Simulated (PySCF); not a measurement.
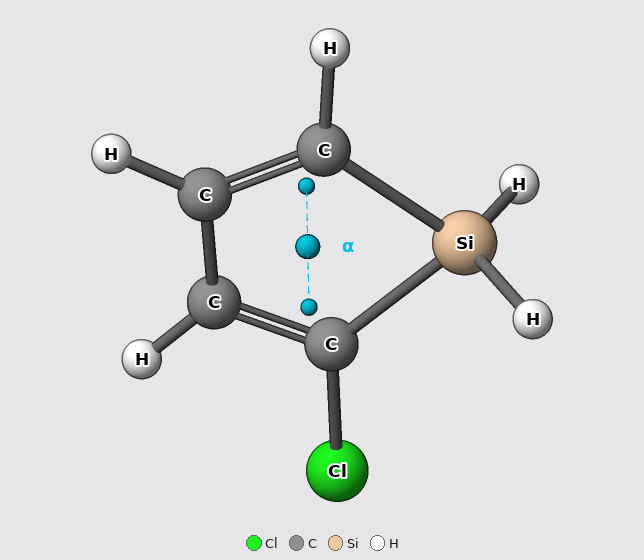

The small points mark where nucleus-independent chemical shifts (NICS) were computed: at the centre of each lettered ring and 1 Å above and below it. Geometry: a frame of a GFN2-xTB molecular-dynamics simulation, not a minimum. Level of theory: GIAO PBE0/pcSseg-1 NMR shielding, non-relativistic, gas phase (PySCF 2.14.0).

Give NICS(0), NICS(1) and the out-of-plane component NICS(1)zz for each ring (means of the two sides).

```
ring  members  NICS(0)  NICS(1)  NICS(1)zz
   α     C4Si      1.7     −1.1        3.0
```

Values in ppm.

Question. What do the values say about the ring currents?

Answer. Ring α: weak, as in a non-aromatic ring. NICS is one index among several.

Time and hardware: the PBE0/pcSseg-1 NMR shielding run behind this (11 atoms in its input) needed 19 s (wall time) on one thread of Arm Neoverse N1, with a peak memory of 0.7 GiB. The host was shared with other jobs.
